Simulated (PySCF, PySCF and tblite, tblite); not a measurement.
# 1,2-dimethoxyethane (C4H10O2): conformers and averaged spectra

Aim: find the conformers of 1,2-dimethoxyethane (C4H10O2) (`COCCOC`), weigh them, and average their properties.

Computed with tblite 0.8.0 (tight binding) and PySCF 2.14.0 (DFT, with response routines of our own); each step states its level. Atoms count from 0 throughout.

## Step 1: The starting structure

16 atoms, charge 0, multiplicity 1; geometry from: MMFF94s geometry.

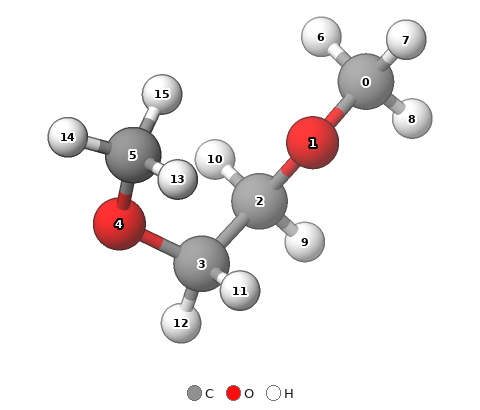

The starting geometry (carbon grey, oxygen red, hydrogen white), atoms numbered.

## Step 2: GFN2-xTB relaxation, conformer 1

What the job is given:

```
{"job": {"xc": "GFN2-xTB", "basis": "xTB", "kind": "relax"}, "charge": 0, "multiplicity": 1}
C      2.053800     1.128800    -0.216400
O      0.818400     0.666700     0.329200
C      0.668400    -0.749400     0.135500
C     -0.684300    -1.194900     0.699300
O     -1.780900    -0.995000    -0.183000
C     -2.123000     0.377600    -0.355200
H      2.062800     0.971700    -1.301100
H      2.126400     2.209900    -0.019000
H      2.902000     0.628300     0.256300
H      1.466700    -1.265800     0.658500
H      0.706100    -0.968100    -0.941700
H     -0.902100    -0.723200     1.669900
H     -0.645600    -2.282100     0.886100
H     -2.229300     0.873300     0.613200
H     -3.075900     0.439200    -0.881500
H     -1.371200     0.892100    -0.948600
```

The run is started by

```sh
$ OMP_NUM_THREADS=1 python ens_run.py task.json out
```

The driver reads the study from task.json and runs its stages one after another.

What it wrote:

```text
step      E/eV     max force
  0    -592.38251    1.178
  1    -592.41914    0.293
  2    -592.42751    0.271
  3    -592.43717    0.258
  4    -592.44363    0.214
  5    -592.44654    0.105
  6    -592.44764    0.086
  7    -592.44837    0.090
  8    -592.44896    0.071
  9    -592.44939    0.047
 10    -592.44971    0.048
 11    -592.45006    0.056
 12    -592.45056    0.078
 13    -592.45120    0.070
 14    -592.45174    0.055
 15    -592.45205    0.036
 16    -592.45205    0.036
 17    -592.45216    0.033
 18    -592.45247    0.028
 19    -592.45253    0.023
 20    -592.45266    0.025
 21    -592.45276    0.027
 22    -592.45288    0.023
 23    -592.45298    0.024
 24    -592.45310    0.028
 25    -592.45322    0.034
 26    -592.45337    0.037
 27    -592.45349    0.027
 28    -592.45359    0.023
 29    -592.45370    0.030
 30    -592.45383    0.033
 31    -592.45398    0.030
 32    -592.45414    0.035
 33    -592.45429    0.034
 34    -592.45446    0.031
 35    -592.45466    0.033
 36    -592.45485    0.031
 37    -592.45500    0.028
 38    -592.45510    0.025
 39    -592.45519    0.026
 40    -592.45528    0.024
 41    -592.45535    0.020
 42    -592.45540    0.016
 43    -592.45545    0.020
 44    -592.45553    0.026
 45    -592.45564    0.027
 46    -592.45577    0.033
 47    -592.45590    0.033
 48    -592.45602    0.030
 49    -592.45614    0.027
 50    -592.45624    0.020
 51    -592.45631    0.016
 52    -592.45634    0.013
 53    -592.45636    0.011
 54    -592.45638    0.012
 55    -592.45641    0.013
 56    -592.45644    0.018
 57    -592.45648    0.019
 58    -592.45653    0.017
 59    -592.45657    0.015
 60    -592.45662    0.015
 61    -592.45667    0.018
 62    -592.45671    0.016
 63    -592.45674    0.014
 64    -592.45677    0.014
 65    -592.45680    0.015
 66    -592.45683    0.015
 67    -592.45687    0.016
 68    -592.45690    0.015
 69    -592.45692    0.012
 70    -592.45694    0.012
 71    -592.45696    0.012
 72    -592.45697    0.009
 73    -592.45698    0.008
 74    -592.45698    0.007
 75    -592.45699    0.007
 76    -592.45700    0.008
 77    -592.45700    0.008
 78    -592.45701    0.006
 79    -592.45701    0.005
 80    -592.45702    0.006
 81    -592.45702    0.006
 82    -592.45703    0.005
 83    -592.45703    0.004
 84    -592.45704    0.005
 85    -592.45704    0.005
 86    -592.45704    0.003
```

Run time: 0.28 s. Hardware: 1 thread of Arm Neoverse V2, shared host.

Relaxing gained 0.075 eV and moved the atoms by 0.10 Å on average (rms).

GFN2-xTB relaxation, conformer 2:

What the job is given:

```
{"job": {"xc": "GFN2-xTB", "basis": "xTB", "kind": "relax"}, "charge": 0, "multiplicity": 1}
C      2.684200    -0.426900    -0.633800
O      1.432000     0.171400    -1.013300
C      0.519900     0.164700     0.086200
C     -0.782600     0.861200    -0.364700
O     -1.743200     0.912400     0.706600
C     -2.500600    -0.284600     0.827200
H      3.142200     0.144200     0.176300
H      2.534600    -1.461200    -0.328200
H      3.346000    -0.404400    -1.499000
H      0.932200     0.699500     0.946400
H      0.309400    -0.864700     0.392600
H     -1.208700     0.370600    -1.245600
H     -0.558000     1.886300    -0.638300
H     -3.036500    -0.498200    -0.097300
H     -3.225200    -0.135600     1.637200
H     -1.853200    -1.125800     1.103100
```

What it wrote:

```text
step      E/eV     max force
  0    -592.35555    1.065
  1    -592.39621    0.271
  2    -592.40228    0.256
  3    -592.40891    0.216
  4    -592.41485    0.217
  5    -592.41829    0.129
  6    -592.41976    0.093
  7    -592.42046    0.070
  8    -592.42100    0.070
  9    -592.42152    0.065
 10    -592.42200    0.062
 11    -592.42245    0.074
 12    -592.42290    0.082
 13    -592.42336    0.071
 14    -592.42376    0.046
 15    -592.42404    0.045
 16    -592.42426    0.048
 17    -592.42449    0.051
 18    -592.42476    0.043
 19    -592.42503    0.047
 20    -592.42525    0.042
 21    -592.42541    0.029
 22    -592.42541    0.029
 23    -592.42548    0.025
 24    -592.42558    0.017
 25    -592.42561    0.019
 26    -592.42570    0.017
 27    -592.42575    0.018
 28    -592.42582    0.020
 29    -592.42589    0.025
 30    -592.42599    0.025
 31    -592.42608    0.023
 32    -592.42618    0.026
 33    -592.42631    0.026
 34    -592.42644    0.030
 35    -592.42655    0.021
 36    -592.42665    0.025
 37    -592.42675    0.027
 38    -592.42689    0.036
 39    -592.42707    0.042
 40    -592.42726    0.038
 41    -592.42749    0.044
 42    -592.42773    0.041
 43    -592.42796    0.037
 44    -592.42815    0.031
 45    -592.42829    0.021
 46    -592.42838    0.024
 47    -592.42846    0.020
 48    -592.42851    0.018
 49    -592.42856    0.020
 50    -592.42862    0.020
 51    -592.42870    0.029
 52    -592.42879    0.031
 53    -592.42887    0.022
 54    -592.42893    0.021
 55    -592.42898    0.021
 56    -592.42905    0.023
 57    -592.42911    0.020
 58    -592.42915    0.019
 59    -592.42920    0.020
 60    -592.42924    0.018
 61    -592.42933    0.015
 62    -592.42936    0.017
 63    -592.42945    0.023
 64    -592.42954    0.030
 65    -592.42966    0.030
 66    -592.42976    0.023
 67    -592.42984    0.023
 68    -592.42991    0.023
 69    -592.42999    0.025
 70    -592.43009    0.025
 71    -592.43018    0.023
 72    -592.43026    0.016
 73    -592.43033    0.025
 74    -592.43040    0.025
 75    -592.43044    0.018
 76    -592.43047    0.014
 77    -592.43050    0.014
 78    -592.43053    0.020
 79    -592.43058    0.022
 80    -592.43065    0.017
 81    -592.43074    0.018
 82    -592.43078    0.017
 83    -592.43084    0.017
 84    -592.43088    0.012
 85    -592.43091    0.010
 86    -592.43092    0.009
 87    -592.43093    0.009
 88    -592.43094    0.007
 89    -592.43095    0.007
 90    -592.43095    0.007
 91    -592.43096    0.007
 92    -592.43098    0.010
 93    -592.43100    0.012
 94    -592.43103    0.012
 95    -592.43106    0.012
 96    -592.43109    0.012
 97    -592.43112    0.010
 98    -592.43115    0.010
 99    -592.43116    0.009
100    -592.43118    0.008
101    -592.43119    0.009
102    -592.43120    0.008
103    -592.43121    0.007
104    -592.43122    0.007
105    -592.43123    0.007
106    -592.43123    0.007
107    -592.43124    0.006
108    -592.43125    0.007
109    -592.43125    0.007
110    -592.43126    0.009
111    -592.43128    0.010
112    -592.43129    0.010
113    -592.43130    0.011
114    -592.43132    0.012
115    -592.43134    0.010
116    -592.43136    0.012
117    -592.43138    0.013
118    -592.43140    0.009
119    -592.43141    0.005
120    -592.43142    0.004
```

It took 0.39 s on 1 thread of Arm Neoverse V2, shared host.

The energy fell by 0.076 eV, and the atoms moved 0.16 Å (root mean square).

## Step 3: GFN2-xTB relaxation, conformer 3

What the job is given:

```
{"job": {"xc": "GFN2-xTB", "basis": "xTB", "kind": "relax"}, "charge": 0, "multiplicity": 1}
C      1.903000     0.856300    -0.551000
O      0.995100     0.563300     0.503000
C      0.608700    -0.820200     0.543400
C     -0.549300    -1.108300    -0.440800
O     -1.836800    -0.750200     0.084100
C     -2.018000     0.655300     0.204200
H      2.814100     0.276200    -0.457900
H      1.435500     0.678300    -1.517400
H      2.158100     1.916600    -0.487900
H      0.271200    -1.031200     1.568500
H      1.462000    -1.454200     0.319300
H     -0.595300    -2.201600    -0.589400
H     -0.408100    -0.643000    -1.399100
H     -1.714100     1.177200    -0.711300
H     -1.456600     1.045600     1.066800
H     -3.077100     0.848800     0.400200
```

What it wrote:

```text
step      E/eV     max force
  0    -592.35144    1.562
  1    -592.40223    0.290
  2    -592.41090    0.265
  3    -592.42431    0.224
  4    -592.42935    0.151
  5    -592.43228    0.129
  6    -592.43363    0.093
  7    -592.43457    0.078
  8    -592.43501    0.045
  9    -592.43524    0.040
 10    -592.43524    0.040
 11    -592.43534    0.036
 12    -592.43571    0.034
 13    -592.43585    0.042
 14    -592.43627    0.053
 15    -592.43660    0.047
 16    -592.43697    0.050
 17    -592.43726    0.045
 18    -592.43750    0.042
 19    -592.43773    0.043
 20    -592.43799    0.038
 21    -592.43827    0.045
 22    -592.43851    0.035
 23    -592.43871    0.033
 24    -592.43894    0.039
 25    -592.43928    0.052
 26    -592.43979    0.065
 27    -592.44040    0.067
 28    -592.44100    0.050
 29    -592.44150    0.044
 30    -592.44192    0.062
 31    -592.44231    0.057
 32    -592.44262    0.045
 33    -592.44284    0.040
 34    -592.44302    0.042
 35    -592.44323    0.047
 36    -592.44345    0.045
 37    -592.44363    0.033
 38    -592.44376    0.036
 39    -592.44388    0.028
 40    -592.44401    0.025
 41    -592.44408    0.021
 42    -592.44413    0.018
 43    -592.44417    0.023
 44    -592.44424    0.025
 45    -592.44433    0.024
 46    -592.44444    0.023
 47    -592.44455    0.032
 48    -592.44469    0.043
 49    -592.44485    0.043
 50    -592.44502    0.029
 51    -592.44513    0.025
 52    -592.44518    0.017
 53    -592.44520    0.010
 54    -592.44522    0.008
 55    -592.44523    0.007
 56    -592.44524    0.007
 57    -592.44525    0.007
 58    -592.44526    0.007
 59    -592.44526    0.009
 60    -592.44527    0.009
 61    -592.44528    0.008
 62    -592.44529    0.007
 63    -592.44529    0.007
 64    -592.44530    0.003
```

Run time: 0.21 s. Hardware: 1 thread of Arm Neoverse V2, shared host.

Gain 0.094 eV; displacement 0.12 Å root mean square.

**GFN2-xTB relaxation, conformer 4**

What the job is given:

```
{"job": {"xc": "GFN2-xTB", "basis": "xTB", "kind": "relax"}, "charge": 0, "multiplicity": 1}
C      2.612600    -0.062600     0.677100
O      1.382500    -0.562800     1.200600
C      0.360300    -0.673000     0.236400
C     -0.352800     0.676500    -0.013000
O     -1.389500     0.565200    -0.974300
C     -2.610000     0.058700    -0.452100
H      2.965800    -0.695500    -0.137400
H      2.485700     0.971600     0.328400
H      3.356400    -0.062400     1.477400
H     -0.374400    -1.399700     0.619800
H      0.731700    -1.089100    -0.707400
H      0.365500     1.395000    -0.385200
H     -0.740700     1.088300     0.944400
H     -2.961800     0.697500     0.359500
H     -2.483700    -0.958700    -0.093500
H     -3.355100     0.060000    -1.235400
```

What it wrote:

```text
step      E/eV     max force
  0    -592.37966    0.547
  1    -592.40052    0.273
  2    -592.41037    0.270
  3    -592.42393    0.253
  4    -592.43096    0.176
  5    -592.43367    0.096
  6    -592.43458    0.075
  7    -592.43520    0.069
  8    -592.43563    0.049
  9    -592.43590    0.039
 10    -592.43590    0.039
 11    -592.43601    0.034
 12    -592.43631    0.031
 13    -592.43642    0.031
 14    -592.43677    0.034
 15    -592.43701    0.033
 16    -592.43727    0.038
 17    -592.43747    0.036
 18    -592.43763    0.029
 19    -592.43774    0.024
 20    -592.43784    0.030
 21    -592.43794    0.028
 22    -592.43803    0.021
 23    -592.43809    0.023
 24    -592.43817    0.021
 25    -592.43826    0.028
 26    -592.43840    0.031
 27    -592.43859    0.036
 28    -592.43886    0.053
 29    -592.43924    0.058
 30    -592.43978    0.060
 31    -592.44039    0.051
 32    -592.44092    0.054
 33    -592.44133    0.046
 34    -592.44178    0.054
 35    -592.44234    0.067
 36    -592.44287    0.062
 37    -592.44318    0.034
 38    -592.44331    0.023
 39    -592.44338    0.020
 40    -592.44342    0.015
 41    -592.44345    0.013
 42    -592.44346    0.010
 43    -592.44347    0.008
 44    -592.44348    0.007
 45    -592.44349    0.006
 46    -592.44350    0.007
 47    -592.44351    0.007
 48    -592.44351    0.006
 49    -592.44352    0.004
```

Run time: 0.16 s. Hardware: 1 thread of Arm Neoverse V2, shared host.

Gain 0.064 eV; displacement 0.12 Å root mean square.

## Step 4: GFN2-xTB relaxation, conformer 5

What the job is given:

```
{"job": {"xc": "GFN2-xTB", "basis": "xTB", "kind": "relax"}, "charge": 0, "multiplicity": 1}
C      2.378000     0.468800    -0.528600
O      1.769600    -0.092000     0.621100
C      0.473300    -0.616400     0.397200
C     -0.601400     0.494300     0.380800
O     -1.924300    -0.042400     0.285200
C     -2.281900    -0.386200    -1.057100
H      3.382500     0.796700    -0.272500
H      2.442600    -0.265400    -1.325100
H      1.813100     1.342600    -0.867100
H      0.235100    -1.317500     1.207900
H      0.445900    -1.203200    -0.531900
H     -0.423600     1.225600    -0.394700
H     -0.551200     1.034100     1.348100
H     -3.310300    -0.731500    -1.056500
H     -1.649500    -1.186700    -1.428500
H     -2.205400     0.488100    -1.698400
```

What it wrote:

```text
step      E/eV     max force
  0    -592.34980    1.141
  1    -592.38193    0.299
  2    -592.39031    0.272
  3    -592.40431    0.303
  4    -592.41113    0.237
  5    -592.41419    0.117
  6    -592.41506    0.072
  7    -592.41555    0.056
  8    -592.41588    0.040
  9    -592.41588    0.040
 10    -592.41601    0.030
 11    -592.41622    0.028
 12    -592.41634    0.032
 13    -592.41662    0.035
 14    -592.41681    0.034
 15    -592.41696    0.030
 16    -592.41707    0.026
 17    -592.41719    0.029
 18    -592.41732    0.035
 19    -592.41745    0.034
 20    -592.41757    0.027
 21    -592.41768    0.025
 22    -592.41779    0.022
 23    -592.41789    0.025
 24    -592.41800    0.024
 25    -592.41813    0.028
 26    -592.41826    0.030
 27    -592.41837    0.024
 28    -592.41846    0.020
 29    -592.41857    0.029
 30    -592.41873    0.037
 31    -592.41894    0.039
 32    -592.41917    0.043
 33    -592.41938    0.041
 34    -592.41961    0.039
 35    -592.41988    0.042
 36    -592.42013    0.037
 37    -592.42031    0.032
 38    -592.42043    0.031
 39    -592.42052    0.031
 40    -592.42066    0.031
 41    -592.42084    0.032
 42    -592.42105    0.036
 43    -592.42129    0.040
 44    -592.42161    0.045
 45    -592.42208    0.057
 46    -592.42264    0.060
 47    -592.42318    0.056
 48    -592.42371    0.061
 49    -592.42435    0.061
 50    -592.42531    0.075
 51    -592.42456    0.219
 52    -592.42750    0.090
 53    -592.42844    0.064
 54    -592.42989    0.074
 55    -592.43014    0.052
 56    -592.43056    0.030
 57    -592.43084    0.029
 58    -592.43100    0.032
 59    -592.43122    0.033
 60    -592.43141    0.025
 61    -592.43150    0.017
 62    -592.43152    0.013
 63    -592.43154    0.014
 64    -592.43156    0.009
 65    -592.43158    0.010
 66    -592.43159    0.009
 67    -592.43160    0.010
 68    -592.43161    0.012
 69    -592.43163    0.015
 70    -592.43165    0.016
 71    -592.43169    0.014
 72    -592.43172    0.013
 73    -592.43176    0.015
 74    -592.43182    0.020
 75    -592.43188    0.024
 76    -592.43196    0.026
 77    -592.43203    0.024
 78    -592.43208    0.020
 79    -592.43213    0.018
 80    -592.43220    0.023
 81    -592.43227    0.029
 82    -592.43237    0.031
 83    -592.43248    0.032
 84    -592.43260    0.028
 85    -592.43269    0.022
 86    -592.43274    0.019
 87    -592.43278    0.013
 88    -592.43281    0.011
 89    -592.43283    0.009
 90    -592.43284    0.007
 91    -592.43285    0.007
 92    -592.43286    0.009
 93    -592.43288    0.008
 94    -592.43288    0.005
 95    -592.43289    0.005
 96    -592.43289    0.004
 97    -592.43289    0.003
```

Wall time 0.32 s (1 thread of Arm Neoverse V2, shared host).

Relaxing gained 0.083 eV and moved the atoms by 0.30 Å on average (rms).

**GFN2-xTB relaxation, conformer 6**

What the job is given:

```
{"job": {"xc": "GFN2-xTB", "basis": "xTB", "kind": "relax"}, "charge": 0, "multiplicity": 1}
C      2.993200     0.311900     0.108800
O      1.671300     0.552000     0.604600
C      0.699600    -0.144200    -0.152200
C     -0.692100     0.147700     0.415300
O     -1.678200    -0.549600    -0.338600
C     -2.990600    -0.315800     0.155900
H      3.229300    -0.748000     0.150700
H      3.075200     0.683200    -0.914600
H      3.701400     0.859100     0.734400
H      0.883000    -1.220500    -0.136100
H      0.726700     0.190000    -1.201600
H     -0.891900     1.215800     0.410500
H     -0.735800    -0.190800     1.478300
H     -3.693200    -0.863400    -0.467600
H     -3.232800     0.759300     0.115900
H     -3.072700    -0.677800     1.199400
```

What it wrote:

```text
step      E/eV     max force
  0    -592.37455    0.859
  1    -592.39962    0.257
  2    -592.40424    0.251
  3    -592.41071    0.208
  4    -592.41563    0.176
  5    -592.41971    0.149
  6    -592.42189    0.091
  7    -592.42319    0.076
  8    -592.42417    0.081
  9    -592.42500    0.072
 10    -592.42563    0.057
 11    -592.42609    0.056
 12    -592.42643    0.051
 13    -592.42664    0.031
 14    -592.42664    0.031
 15    -592.42670    0.019
 16    -592.42676    0.012
 17    -592.42677    0.012
 18    -592.42681    0.010
 19    -592.42682    0.010
 20    -592.42684    0.012
 21    -592.42686    0.014
 22    -592.42688    0.009
 23    -592.42689    0.010
 24    -592.42690    0.007
 25    -592.42691    0.006
 26    -592.42691    0.004
```

Wall time 0.11 s (1 thread of Arm Neoverse V2, shared host).

Gain 0.052 eV; displacement 0.04 Å root mean square.

[end of part 1 of 4]
